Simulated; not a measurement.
**C₂H₆FNSi (SMILES C=C(F)[SiH2]N): density, localisation and related maps**

Input

```
crystal:
  periodic: [false, false, false]
  atoms:
    - { symbol: C, position_ang: [1.2187, 1.2063, 0.901] }
    - { symbol: C, position_ang: [0.8069, 0.0325, 0.4581] }
    - { symbol: F, position_ang: [-0.51446, -0.1075, 0.34863] }
    - { symbol: Si, position_ang: [1.7607, -1.38004, 0.00866] }
    - { symbol: "N", position_ang: [1.52286, -2.70273, 1.09805] }
    - { symbol: H, position_ang: [0.4483, 2.0448, 1.1174] }
    - { symbol: H, position_ang: [2.2481, 1.4906, 1.0258] }
    - { symbol: H, position_ang: [1.4245, -1.90095, -1.33288] }
    - { symbol: H, position_ang: [3.27484, -1.07646, 0.03488] }
    - { symbol: H, position_ang: [0.54454, -2.89959, 1.04995] }
    - { symbol: H, position_ang: [1.73137, -2.34396, 2.01016] }
basis:
  gaussian: { orbitals: "6-31G*" }
hamiltonian:
  xc: b3lyp
relax:
  f_tol: 0.015
  max_steps: 40
output:
  orbitals: {}
```

Run with:

```sh
dft run input.yaml --threads 1 --pin off --max-ram 2048MiB --backend cpu --events-out ev --progress --plain --runs-dir out
```

The fields are those of the relaxed geometry.

Computed with an electronic-structure code, RKS B3LYP/6-31G*.

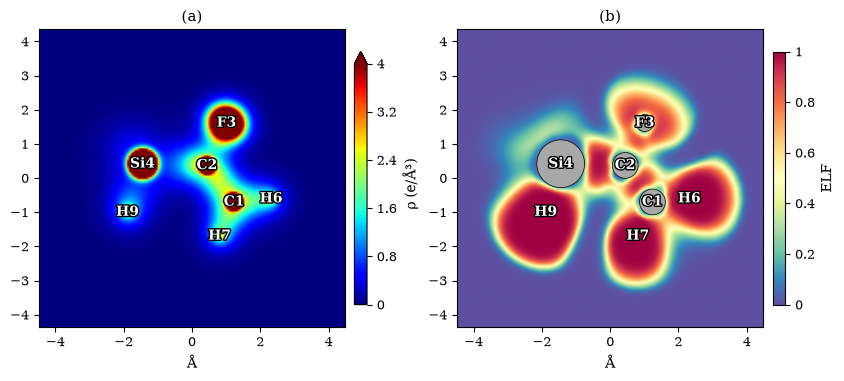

Figure 1. (a) total electron density; (b) electron localisation function on the plane of atoms F3, C2 and Si4. Grey discs cover the atomic cores in the ELF map.

**What does the map show?**

The plane passes through C, F, Si and H nuclei. C–C (1.33 Å): the density is about 2.4 e/Å³ at the midpoint; the ELF peaks at about 0.95 between the atoms; a multiple bond. C–F (1.37 Å): ρ is about 2.1 e/Å³ halfway, with its minimum of 1.6 e/Å³ about 0.5 Å from C; the ELF peaks at about 0.85 between the atoms (a shared but strongly polarised pair). C–Si (1.89 Å): the density is about 0.97 e/Å³ at the midpoint; the ELF peaks at about 1 between the atoms; a shared electron pair. C–H (1.08 Å): the density is about 2 e/Å³ at the midpoint; the ELF climbs to about 1 towards the hydrogen, as it does in any bond to H: a covalent bond by its length. Si–H (1.49 Å): the density is about 0.78 e/Å³ at the midpoint; the ELF climbs to about 1 towards the hydrogen. The ELF also peaks beside F3, away from the bonds: lone-pair regions.

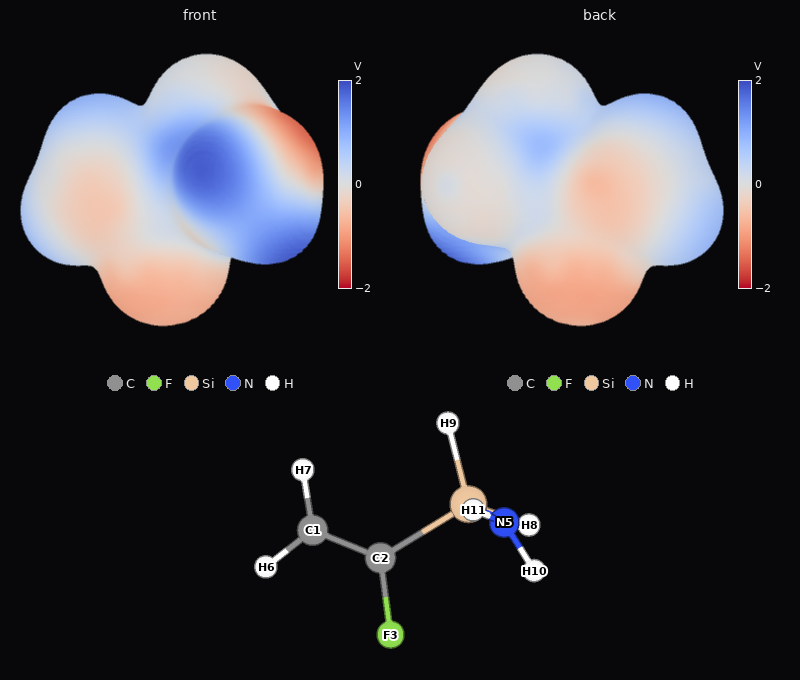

Figure 2. The molecular electrostatic potential painted on the density surface at 0.002 e/bohr³, seen from the front and from behind; the colour scale runs from red (negative) to blue (positive). The bare structure is drawn below in the same view.

**Which sites attract a positive test charge, and which a negative one?**

A positive charge is drawn to the negative regions and a negative charge to the positive ones. The most negative region (about −1.3 V) lies over N5, the most positive (about +1.8 V) over H10 and H11. N5 is a likely acceptor of a hydrogen bond.

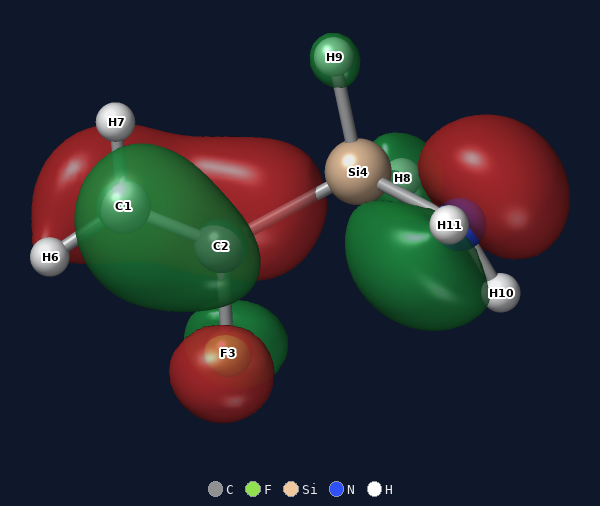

Figure 3. The HOMO−1 at ±0.1 Å⁻³ᐟ² (green and red are the two phases), seen across its widest extent.

**What is the character of this orbital?**

Its weight (Hirshfeld) is mainly on N5 (about 30 %), C2 (about 20 %), C1 (about 20 %), F3 (about 10 %) and Si4 (about 10 %). Its energy is −7.18 eV.

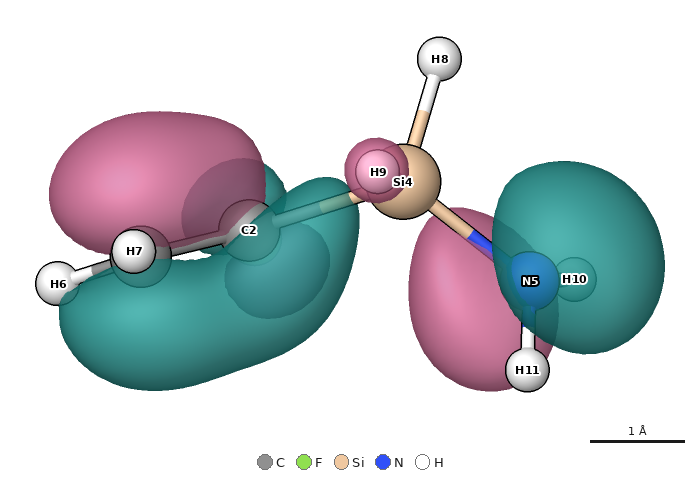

Figure 4. The HOMO at ±0.1 Å⁻³ᐟ² (teal and pink are the two phases), seen from one side.

**Where does this orbital lie, and at what energy?**

Its weight (Hirshfeld) is mainly on N5 (about 35 %), C1 (about 25 %), C2 (about 20 %) and F3 (about 5 %). Its energy is −6.89 eV.

Time and hardware: the B3LYP/6-31G* relaxation behind this (11 atoms in its input) needed 41 s of wall time on one thread of Intel Xeon Platinum 8488C (Sapphire Rapids). The host was shared, and the program was a development build.
